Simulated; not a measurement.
# Core levels in a random alloy: Mg7Zr (Zr on 12 % of the Mg sites, one arrangement)

Wanted: how composition and neighbours shift and broaden the core lines of Mg7Zr (Zr on 12 % of the Mg sites, one arrangement).

Calculated with an electronic-structure code; DFT, r2SCAN, plane-wave PAW, default files, scalar-relativistic.

**1. The starting structure**

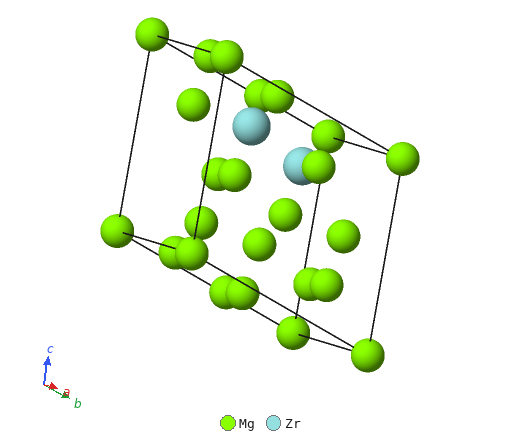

The starting structure, seen slightly off an axis (magnesium green, zirconium light teal). Some periodic images of atoms are drawn too.

**2. Relaxation**

Atoms near a foreign or missing neighbour move off the ideal sites, so they are relaxed first.

File input.yaml:

```yaml
crystal:
  lattice:
    - [-4.7890704451, 2.7649711107, 5.1944149656]
    - [-4.7890704451, 2.7649711107, -5.1944149656]
    - [-3.1927136301, -5.5299422213, 5.1944149656]
  atoms:
    - { symbol: Mg, position: [0.875, 0.625, 0.75] }
    - { symbol: Mg, position: [0.375, 0.125, 0.75] }
    - { symbol: Mg, position: [0.25, 0.75, 0.5] }
    - { symbol: Mg, position: [0.75, 0.25, 0.5] }
    - { symbol: Mg, position: [0.625, 0.875, 0.25] }
    - { symbol: Mg, position: [0.125, 0.375, 0.25] }
    - { symbol: Mg, position: [0.5, 0.5, 0.0] }
    - { symbol: Mg, position: [0.0, 0.0, 0.0] }
    - { symbol: Mg, position: [0.3333333333, 0.3333333333, 0.5] }
    - { symbol: Mg, position: [0.8333333333, 0.8333333333, 0.5] }
    - { symbol: Mg, position: [0.7083333333, 0.4583333333, 0.25] }
    - { symbol: Mg, position: [0.2083333333, 0.9583333333, 0.25] }
    - { symbol: Mg, position: [0.0833333333, 0.5833333333, 0.0] }
    - { symbol: Mg, position: [0.5833333333, 0.0833333333, 0.0] }
    - { symbol: Zr, position: [0.9583333333, 0.2083333333, 0.75] }
    - { symbol: Zr, position: [0.4583333333, 0.7083333333, 0.75] }
kpoints:
  mp_grid: { grid: [4, 4, 4] }
scf:
  occupations: { method: fermi_dirac, width: 0.08 }
  n_extra_bands: 16
hamiltonian:
  xc: r2scan
  pseudopotentials: { kind: paw }
output:
  forces: true
relax:
  f_tol: 0.04
  max_steps: 35
```

Run with:

```bash
$ dft run input.yaml --threads 4 --pin off --max-ram 14336MiB --backend cpu --events-out ev --progress --plain --runs-dir out
```

Numbers of over 12 decimals in the logs are rounded to 6 here.

What it wrote:

```text
scf.n_extra_bands = 16 over 82 filled bands (N_el = 164.0): the run solves 98 bands
Engine: dft, x86_64-unknown-linux-gnu
Pseudopotentials: kind: paw
Pseudopotential: Mg, paw, valence charge 10, recommended cutoff 500 eV (meta_gga), Mg.paw
Pseudopotential: Zr, paw, valence charge 12, recommended cutoff 500 eV (meta_gga), Zr.paw
Functional definition: r2SCAN
  parameter k0 = 0.174
  parameter k1 = 0.065
  parameter a1 = 4.9479
  exchange = r2scan_x(k0 = k0, k1 = k1, a1 = a1)
  correlation = r2scan_c
Crystal: 16 atoms, lattice volume = 366.840 Å³
Basis set: ecut = 500 eV, 9277 PW (Γ), exchange–correlation on 240×240×256 points (64 copies of the dense FFT grid, shifted against one another)
Bands: 98, of which v1, the nominal top of the filled ones, is band 82 counted from 1 (81 counted from 0)
Symmetry: 8 space group operations
Space group: Pmm2 (ITA 25), of the structure as read, at distance tolerance 7.2e-5 Å
k-points: 18 of 64 (time reversal used)
Non-local potential: Mg, projectors of the file, l = 0: 3, l = 1: 2, l = 2: 1
Non-local potential: Zr, projectors of the file, l = 0: 3, l = 1: 2, l = 2: 2, l = 3: 2
PAW form: soft (Blöchl's): semilocal exchange-correlation on the pseudo side does not see the compensation charge
PAW frozen core: Mg, regenerated for the run's functional (the file was generated under x = pbe(κ = 0.804, μ = 0.219515), c = pbe(β = 0.066725))
PAW frozen core: Zr, regenerated for the run's functional (the file was generated under x = pbe(κ = 0.804, μ = 0.219515), c = pbe(β = 0.066725))
PAW one-centre angular grid: Mg, 302 points (default); XC on 224 Gauss nodes
PAW one-centre angular grid: Zr, 590 points (default); XC on 160 Gauss nodes
Initial density: superposition of atomic densities (neutral atoms: chi_scale 0, normalization atom), corrected by the library's trained network
Initial wavefunctions: pseudopotential atomic-orbital guess
Functional: x = r2scan, c = r2scan; τ floored in thin density (d = 2e-4 eV/Å³)
SCF iter   1: F=—  HF=-35358.548633 eV  |F-HF|=—  |Δ(HF+E_count)|=         —  Δρ=9.12e-3  dr2=5.67e-1  dr2_τ=1.25e-2  ethr=1.77e-3  ⟨swp⟩=6.9  Hψ=6529  notcnv=0  defer=4
preconditioner: auto → Kerker (q_TF=auto, 2.386 Å⁻¹)  [metal: Δε(μ)=0.008 eV  Ē_g=4.391 eV  σ=0.080 eV  W_gap=0.02  n_scr=78 (ndim 8)  ℏωp=11.6 eV  f_vac=0.000  D(μ)=8.48/eV (n_scr^D=60)]
SCF iter   2: F=—  HF=-35358.587497 eV  |F-HF|=—  |Δ(HF+E_count)|=   3.89e-2  Δρ=3.63e-3  dr2=4.61e-2  dr2_τ=8.25e-3  ethr=3.46e-4  ⟨swp⟩=2.8  Hψ=2785  notcnv=0  defer=29
SCF iter   3: F=—  HF=-35358.594086 eV  |F-HF|=—  |Δ(HF+E_count)|=   6.59e-3  Δρ=1.45e-3  dr2=8.64e-3  dr2_τ=2.16e-4  ethr=2.81e-5  ⟨swp⟩=2.0  Hψ=2962  notcnv=0  defer=29
SCF iter   4: F=—  HF=-35358.596924 eV  |F-HF|=—  |Δ(HF+E_count)|=   2.84e-3  Δρ=3.47e-4  dr2=6.75e-4  dr2_τ=2.01e-5  ethr=5.27e-6  ⟨swp⟩=2.0  Hψ=2105  notcnv=0  defer=29
iter 5 did not close the SCF: its close was put off for the readings that it lacked (scf_convergence_deferred on its scf_iter line)
SCF iter   5: F=-35358.596943 eV  HF=-35358.596943 eV  |F-HF|=3.48e-7  |Δ(HF+E_count)|=   1.89e-5  Δρ=7.96e-5  dr2=2.23e-5  dr2_τ=8.82e-7  ethr=4.12e-7  ⟨swp⟩=2.1  Hψ=2981  notcnv=0  defer=29
SCF iter   6: F=-35358.596948 eV  HF=-35358.596948 eV  |F-HF|=8.39e-8  |Δ(HF+E_count)|=   4.93e-6  Δρ=1.41e-5  dr2=1.13e-6  dr2_τ=5.55e-8  ethr=1.36e-8  ⟨swp⟩=3.0  Hψ=6419  notcnv=0
SCF 1 converged in 6 iterations: F = -35358.596948 eV  dr2 = 1.13e-6
  greatest PAW one-centre occupation: 1.000 electrons in one spin orbital (limit 2), on the Mg atom at site 3 (counted from 0), in its partial waves of l = 0
relax step   1: F+E_penalty+E_count = -35358.59694783 eV  Δ(F+E_penalty+E_count) = +0.000e0 eV  max|allowed force component| = 2.742e-1 eV/Å  Δτ_max = 0.0000 Å  (6 SCF iters, dr2 threshold 4.00e-5 eV, accepted)
Initial density: handed on by an earlier stage of this run
Initial wavefunctions: those handed on with the density
iter 1 solved again at ethr=1.26e-5 eV; its pass at ethr=3.10e-3 eV (dr2=2.06e-2 eV) is discarded
SCF iter   1: F=—  HF=-35358.315209 eV  |F-HF|=—  |Δ(HF+E_count)|=         —  Δρ=1.45e-3  dr2=1.82e-2  dr2_τ=2.21e-1  ethr=1.26e-5  ⟨swp⟩=2.0  Hψ=5932  notcnv=0  defer=20
preconditioner: auto → Kerker (q_TF=auto, 2.386 Å⁻¹)  [metal: Δε(μ)=0.049 eV  Ē_g=4.347 eV  σ=0.080 eV  W_gap=0.15  n_scr=78 (ndim 8)  ℏωp=11.6 eV  f_vac=0.000  D(μ)=8.89/eV (n_scr^D=60)]
SCF iter   2: F=—  HF=-35358.646933 eV  |F-HF|=—  |Δ(HF+E_count)|=   3.32e-1  Δρ=1.02e-3  dr2=6.31e-3  dr2_τ=1.26e-4  ethr=1.11e-5  ⟨swp⟩=2.0  Hψ=3468  notcnv=0  defer=20
SCF iter   3: F=—  HF=-35358.646366 eV  |F-HF|=—  |Δ(HF+E_count)|=   5.67e-4  Δρ=3.25e-4  dr2=1.09e-3  dr2_τ=9.19e-5  ethr=3.85e-6  ⟨swp⟩=2.0  Hψ=2054  notcnv=0  defer=20
SCF iter   4: F=—  HF=-35358.646501 eV  |F-HF|=—  |Δ(HF+E_count)|=   1.35e-4  Δρ=1.68e-4  dr2=5.34e-5  dr2_τ=4.70e-6  ethr=6.64e-7  ⟨swp⟩=2.0  Hψ=2050  notcnv=0  defer=22
SCF iter   5: F=—  HF=-35358.646502 eV  |F-HF|=—  |Δ(HF+E_count)|=   5.47e-7  Δρ=4.77e-5  dr2=1.79e-5  dr2_τ=1.34e-6  ethr=3.26e-8  ⟨swp⟩=2.1  Hψ=2976  notcnv=0  defer=23
SCF iter   6: F=-35358.646501 eV  HF=-35358.646501 eV  |F-HF|=9.88e-8  |Δ(HF+E_count)|=   6.23e-7  Δρ=2.09e-5  dr2=1.75e-6  dr2_τ=6.44e-8  ethr=2.87e-9  ⟨swp⟩=3.0  Hψ=5509  notcnv=0
SCF 2 converged in 6 iterations: F = -35358.646501 eV  dr2 = 1.75e-6
  greatest PAW one-centre occupation: 1.000 electrons in one spin orbital (limit 2), on the Mg atom at site 7 (counted from 0), in its partial waves of l = 0
relax step   2: F+E_penalty+E_count = -35358.64650105 eV  Δ(F+E_penalty+E_count) = -4.955e-2 eV  max|allowed force component| = 2.021e-2 eV/Å  Δτ_max = 0.0923 Å  (6 SCF iters, dr2 threshold 4.70e-6 eV, accepted)
iter 1 solved again at ethr=1.07e-9 eV; its pass at ethr=3.10e-3 eV (dr2=1.75e-6 eV) is discarded
SCF iter   1: F=—  HF=-35358.646501 eV  |F-HF|=—  |Δ(HF+E_count)|=         —  Δρ=2.09e-5  dr2=1.75e-6  dr2_τ=6.44e-8  ethr=1.07e-9  ⟨swp⟩=1.0  Hψ=4239  notcnv=0  defer=29
preconditioner: auto → Kerker (q_TF=auto, 2.386 Å⁻¹)  [metal: Δε(μ)=0.025 eV  Ē_g=4.348 eV  σ=0.080 eV  W_gap=0.08  n_scr=78 (ndim 8)  ℏωp=11.6 eV  f_vac=0.000  D(μ)=8.86/eV (n_scr^D=60)]
SCF iter   2: F=—  HF=-35358.646501 eV  |F-HF|=—  |Δ(HF+E_count)|=   3.74e-7  Δρ=1.39e-5  dr2=9.77e-7  dr2_τ=2.10e-8  ethr=1.07e-9  ⟨swp⟩=1.0  Hψ=1735  notcnv=0  defer=29
SCF iter   3: F=-35358.646501 eV  HF=-35358.646501 eV  |F-HF|=1.98e-8  |Δ(HF+E_count)|=   1.40e-7  Δρ=2.19e-6  dr2=3.53e-8  dr2_τ=2.54e-9  ethr=6.10e-11  ⟨swp⟩=3.0  Hψ=6594  notcnv=0
SCF 3 converged in 3 iterations: F = -35358.646501 eV  dr2 = 3.53e-8
relax step   3: F+E_penalty+E_count = -35358.64650145 eV  Δ(F+E_penalty+E_count) = -3.952e-7 eV  max|allowed force component| = 2.026e-2 eV/Å  Δτ_max = 0.0000 Å  (3 SCF iters, accepted)
iter 1 solved again at ethr=2.20e-11 eV; its pass at ethr=3.10e-3 eV (dr2=3.60e-8 eV) is discarded
SCF iter   1: F=—  HF=-35358.646501 eV  |F-HF|=—  |Δ(HF+E_count)|=         —  Δρ=2.18e-6  dr2=3.53e-8  dr2_τ=2.54e-9  ethr=2.20e-11  ⟨swp⟩=1.0  Hψ=5514  notcnv=0  defer=27
SCF iter   2: F=-35358.646501 eV  HF=-35358.646501 eV  |F-HF|=7.09e-9  |Δ(HF+E_count)|=   4.42e-9  Δρ=1.33e-6  dr2=1.49e-8  dr2_τ=2.21e-10  ethr=2.15e-11  ⟨swp⟩=3.0  Hψ=4548  notcnv=0
SCF 4 converged in 2 iterations: F = -35358.646501 eV  dr2 = 1.49e-8
SCF converged after 2 iterations
Free energy (F): -35358.646501 eV
Harris-Foulkes:  -35358.646501 eV  (|F-HF|=7.09e-9)
Internal energy: -35358.451810 eV  (E = F + TS)
E sigma→0 (E₀):  -35358.549156 eV
Entropy (-TS):   -0.194692 eV (-12.168 meV/atom)
Fermi energy:    6.605236 eV
--- Per-component energies (eV) ---
  E_band       = -5432.385203
  E_kinetic    = 1699.709324
  E_local      = -23975.974427  (includes V_loc(G=0)·N_el)
  E_nonlocal   = 1503.366852
  E_hartree    = 8500.834015
  E_xc         = -677.759624
  E_vxc        = -954.463317  (∫ρ·V_xc dr)
  E_paw        = -10088.689507  (= ΣΔE_a)
  E_vpaw       = -766.693998  (= ΣTr[D̂ρ^β])
  E_aug_tail   = -0.000001  (compensation charges beyond the density's cutoff)
  E_vtau       = 60.003981  (kinetic-family band-sum trace: ∫τ·v_τ [+ j·A + Jᵃ·Aᵃ] dr)
  E_ewald      = -12319.242045
  E_core_change = -0.696397  (= ΣΔE_core)
  E_smearing   = -0.194692  (= −TS)
  E_closure    = -0.000000  (closes the sum)
  Σ components = -35358.646501   (vs F -35358.646501, Δ=0.00e0)
--- Forces (eV/Å), atoms counted from 1 ---
  atom   1  Mg    -0.01285241     0.00742034    -0.00000000
  atom   2  Mg    -0.01285241     0.00742034    -0.00000000
  atom   3  Mg     0.01345034    -0.00170985    -0.00000000
  atom   4  Mg     0.01345034    -0.00170985    -0.00000000
  atom   5  Mg    -0.00281985     0.00162804    -0.00000000
  atom   6  Mg    -0.00281985     0.00162804    -0.00000000
  atom   7  Mg     0.00820595    -0.01079341     0.00000000
  atom   8  Mg     0.00820595    -0.01079341     0.00000000
  atom   9  Mg    -0.00577409     0.01582184     0.00000000
  atom  10  Mg    -0.00577409     0.01582184     0.00000000
  atom  11  Mg    -0.00385405     0.00222514     0.00000000
  atom  12  Mg    -0.00385405     0.00222514    -0.00000000
  atom  13  Mg    -0.01658916    -0.00291041    -0.00000000
  atom  14  Mg    -0.01658916    -0.00291041    -0.00000000
  atom  15  Zr     0.02025099    -0.01169191    -0.00000000
  atom  16  Zr     0.02025099    -0.01169191    -0.00000000
  max |Σ_I F_I| component: 3.54e-5 eV/Å
--- Relaxed structure (3 steps of the walk, 3 accepted, 0 SCFs on fresh bases) ---
  F+E_penalty+E_count = -35358.64650145 eV   max|allowed force component| = 2.026e-2 eV/Å
  atoms:
    - { symbol: Mg, position: [0.878439, 0.628439, 0.75] }
    - { symbol: Mg, position: [0.378439, 0.128439, 0.75] }
    - { symbol: Mg, position: [0.251469, 0.751476, 0.500007] }
    - { symbol: Mg, position: [0.751469, 0.251476, 0.500007] }
    - { symbol: Mg, position: [0.616658, 0.866658, 0.250000] }
    - { symbol: Mg, position: [0.116658, 0.366658, 0.25] }
    - { symbol: Mg, position: [0.501476, 0.501469, -6.952094218026783e-6] }
    - { symbol: Mg, position: [0.00147567, 0.00146871, -6.9520942180981236e-6] }
    - { symbol: Mg, position: [0.332320, 0.336936, 0.504617] }
    - { symbol: Mg, position: [0.832320, 0.836936, 0.504617] }
    - { symbol: Mg, position: [0.705104, 0.455104, 0.250000] }
    - { symbol: Mg, position: [0.205104, 0.955104, 0.250000] }
    - { symbol: Mg, position: [0.086936, 0.582320, -0.00461656] }
    - { symbol: Mg, position: [0.586936, 0.082320, -0.00461656] }
    - { symbol: Zr, position: [0.960932, 0.210932, 0.750000] }
    - { symbol: Zr, position: [0.460932, 0.710932, 0.75] }
```

Run time: 2.4 min. Hardware: 4 threads of AMD EPYC (Zen 3), shared host; peak memory 2.1 GiB; 8.2 min of CPU time.

The steps of the relaxation:

```
step  energy less that of the first step (eV)  largest force component (eV/Å)
   1                                   0.0000                          0.2742
   2                                  -0.0496                          0.0202
   3                                  -0.0496                          0.0203
```

The run keeps the 8 symmetry operations that it works with, so distortions that break them were not tested.

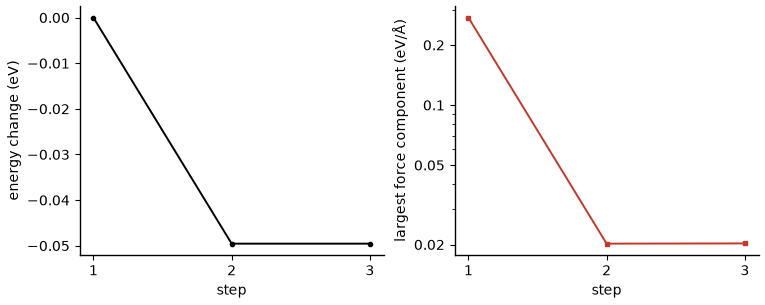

Energy and largest force along the relaxation.

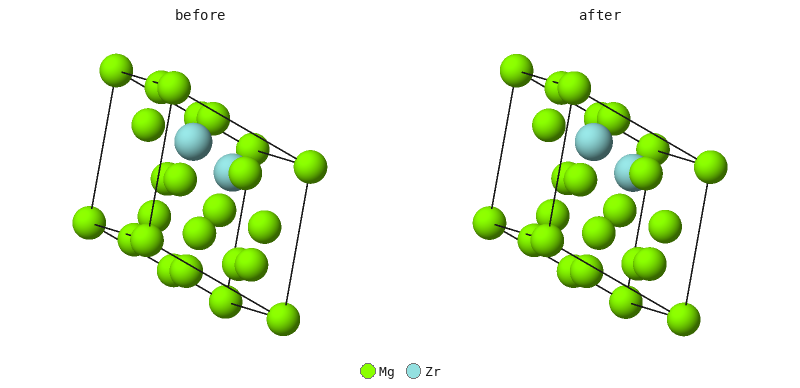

The structure before and after the relaxation, drawn at the same scale.

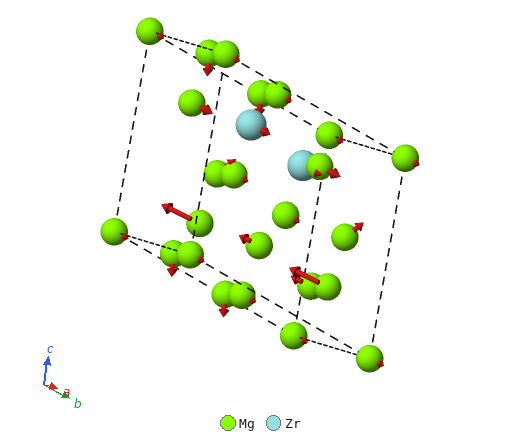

Displacements in the relaxation, exaggerated; the longest in the cell stands for 0.09 Å. Some periodic images of atoms are drawn too.

The atoms that moved most (Å):

```
atom      dx      dy     dz  length
 Mg6   0.080  -0.046  0.000   0.092
 Mg5   0.080  -0.046  0.000   0.092
 Mg1  -0.033   0.019  0.000   0.038
 Mg2  -0.033   0.019  0.000   0.038
Mg11   0.031  -0.018  0.000   0.036
Mg12   0.031  -0.018  0.000   0.036
Mg13   0.002   0.033  0.000   0.033
Mg14   0.002   0.033  0.000   0.033
```

Numbers from this step:

```yaml
free_energy: -35358.6465 eV
energy_at_zero_smearing: -35358.5492 eV
smearing_term_ts: 0.1947 eV
fermi_energy: 6.605 eV
symmetry_operations: 8
```

The relaxation ends 3.1 meV an atom lower, with a largest force component of 0.020 eV/Å.

[end of part 1 of 4]

[Logs are printed without paths, hosts, clocks, repeated set-up lines and the standing remarks that a program may print on its own settings, such as how far it seeks lower states.]

[Hosts, paths, dates, database ids (printed as entryN), source tags and the programs' standing remarks are cut or masked in the printed files.]

[Maps of the electrostatic potential energy from the program leave out the sawtooth potential of an applied field or a dipole correction, so their vacuum need not be flat; work functions include it.]
